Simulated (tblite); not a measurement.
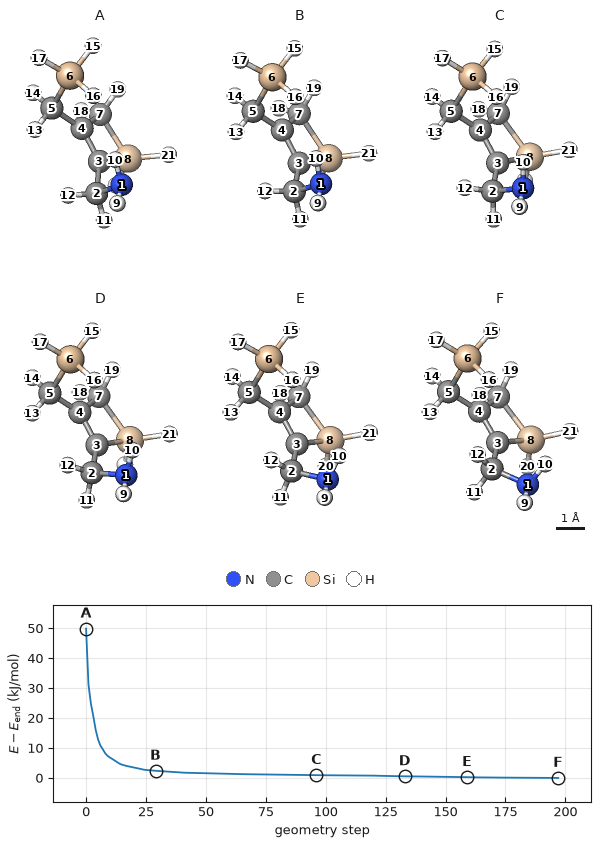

Frames of a relaxation of C₅H₁₃NSi₂, marked on the history of the run. Style: ball-and-stick. Shown from a free direction.

Method: tblite 0.8.0, GFN2-xTB geometry optimisation, gas phase. 

Question: What happens along the run?

Answer: After 197 geometry steps the energy has fallen by 49.9 kJ/mol. The largest move after the best rigid fit is that of H10, 1.43 Å. By element the largest moves are H 1.43 Å, N 0.79 Å, C 0.40 Å, Si 0.31 Å. Some distances before and after: C4–C5 1.576 → 1.480 Å, C2–C3 1.571 → 1.492 Å, C7–Si8 1.875 → 1.930 Å, C4–C7 1.564 → 1.511 Å. Among the angles between lasting bonds that change: C3–Si8–H20 113.2° → 119.0°, H20–Si8–H21 116.8° → 111.1°, C2–C3–Si8 129.9° → 135.2°. Among other motions, torsion angles change about C2–C3 by about 60°. The run took 10 s on 1 thread of Intel(R) Xeon(R) Processor @ 2.50GHz (shared host). From step 0 to 29: H19 moves most (0.24 Å), energy −47.5 kJ/mol. From step 29 to 96: H10 moves most (0.31 Å), energy −1.45 kJ/mol. From step 96 to 133: H10 moves most (0.37 Å), energy −0.40 kJ/mol. From step 133 to 159: H10 moves most (0.36 Å), energy −0.27 kJ/mol. From step 159 to 197: H10 moves most (0.41 Å), energy −0.27 kJ/mol.

```tsv
step	E − E(0), kJ/mol
0	0.00
1	-18.68
2	-24.97
3	-29.18
4	-33.78
5	-37.01
6	-39.10
7	-40.33
8	-41.67
9	-42.52
10	-43.09
20	-46.41
30	-47.55
40	-48.11
49	-48.30
59	-48.52
69	-48.66
79	-48.78
89	-48.88
99	-48.98
108	-49.02
118	-49.09
128	-49.26
138	-49.38
148	-49.50
158	-49.60
167	-49.73
177	-49.79
187	-49.85
197	-49.88
```
